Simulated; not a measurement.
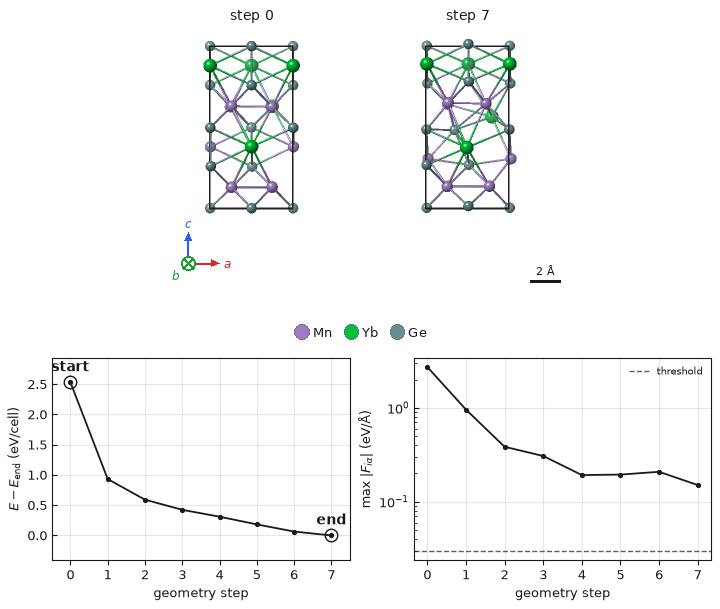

First and last geometry of a relaxation of a defect cell of composition YbMn2Ge2, with the history of the run. A ball-and-stick model of the cell of the calculation (origin shifted), seen along the b axis.

Atoms near the defect were shaken at random by about 0.03 Å in each direction, so part of the fall in energy undoes that.

These are results of an electronic-structure code, DFT PBE, scalar-relativistic, plane waves, PAW, not measurements.

Input file:
```yaml
crystal:
  lattice:
    - [3.9452855721, -3.9452855721, 0.0]
    - [-3.9452855721, -3.9452855721, 0.0]
    - [0.0, 0.0, -10.8945175033]
  atoms:
    - { symbol: Mn, position: [0.0043232556, 0.0045005088, -0.0003193618], spin: 4.0 }
    - { symbol: Yb, position: [0.5, 0.0, 0.5] }
    - { symbol: Yb, position: [0.5, 0.5, 0.0] }
    - { symbol: Yb, position: [1.0, 0.5, 0.5] }
    - { symbol: Yb, position: [0.7486632538, 0.2441063544, 0.2494280834] }
    - { symbol: Mn, position: [0.2545585203, 0.2412784226, 0.7486449363], spin: 2.38 }
    - { symbol: Mn, position: [0.2599031102, 0.7580343804, 0.2507818848], spin: 2.38 }
    - { symbol: Mn, position: [0.7477625914, 0.7487105605, 0.7522383711], spin: 2.38 }
    - { symbol: Mn, position: [0.2442908305, 0.2635950123, 0.2457958993], spin: 2.38 }
    - { symbol: Mn, position: [0.7473778155, 0.2493519245, 0.7486911412], spin: 2.38 }
    - { symbol: Mn, position: [0.7456241987, 0.7497407798, 0.2451695998], spin: 2.38 }
    - { symbol: Mn, position: [0.2608250778, 0.749689855, 0.7497388514], spin: 2.38 }
    - { symbol: Ge, position: [0.0022418304, 0.4962497085, 0.1168480146] }
    - { symbol: Ge, position: [0.5, 0.5, 0.6203287834] }
    - { symbol: Ge, position: [0.497866944, 1.0026417551, 0.1187380486] }
    - { symbol: Ge, position: [0.0, 1.0, 0.6203287834] }
    - { symbol: Ge, position: [0.0085744936, 0.4975147692, 0.8796004253] }
    - { symbol: Ge, position: [0.5, 0.5, 0.3796712166] }
    - { symbol: Ge, position: [0.5061774517, 0.9980383506, 0.8772139071] }
    - { symbol: Ge, position: [0.0, 1.0, 0.3796712166] }
basis:
  ecutwfc: 420
  xc_grid: 2
kpoints:
  mp_grid: { grid: [4, 4, 2], shift: [0.5, 0.5, 0.5] }
hamiltonian:
  xc: pbe
scf:
  occupations: { method: gaussian, width: 0.05 }
  lower_state_search: "off"
output:
  forces: true
  stress: false
  eigenvalues: true
  populations: true
  hubbard: { sites: [{ species: Yb, l: f }] }
  write_density: true
  write_potential: true
  elf: true
  volumetric_format: npy
magnetization:
  spin_polarized: true
relax:
  adjacent_minimum: "off"
  f_tol: 0.03
  max_steps: 40
```

Run as
```bash
dft run input.yaml --threads 8 --pin off --max-ram 14336MiB --backend cpu --events-out ev --progress --plain --runs-dir out
```

Read the history and describe the run.

Answer. The run was cut off at its time limit before the relaxation converged, so the last structure is only a point on the way. The largest move is that of Ge15, 0.89 Å roughly along −a. By element the largest moves are Ge 0.89 Å, Mn 0.83 Å, Yb 0.80 Å. The lattice vectors keep their values. Some distances before and after: Yb5–Ge15 4.617 → 3.356 Å, Yb5–Ge13 4.637 → 3.409 Å, Ge13–Ge15 3.954 → 2.761 Å, Mn1–Ge13 3.026 → 4.216 Å. New bonds form, among them: Mn1–Mn10 (3.38 → 2.77 Å), Mn1–Mn12 (3.39 → 2.60 Å), Mn1–Mn6 (3.34 → 2.69 Å), Mn1–Mn8 (3.37 → 2.66 Å). After 7 geometry steps the energy has fallen by 2.533 eV per cell of the calculation. The largest force component goes from 2.7 to 0.15 eV/Å.

```csv
step,"E − E(0), meV/atom","largest force component, eV/Å"
0,0.00,2.7335
1,-80.02,0.9597
2,-97.06,0.3853
3,-105.44,0.3074
4,-111.11,0.1924
5,-117.50,0.1946
6,-123.41,0.2085
7,-126.64,0.1506
```

Limits of the set-up: the periodic images lie only 5.6 Å apart, so the values are limited by the cell's size; 4f states are treated without a Hubbard U.

Time and hardware: the PBE relaxation behind this (20 atoms in its input) was stopped at its time limit after 42 min of wall time on 8 threads of Arm Neoverse V1, with a peak memory of 7.7 GiB. The host was shared, so the time is rough. The program was a development build.
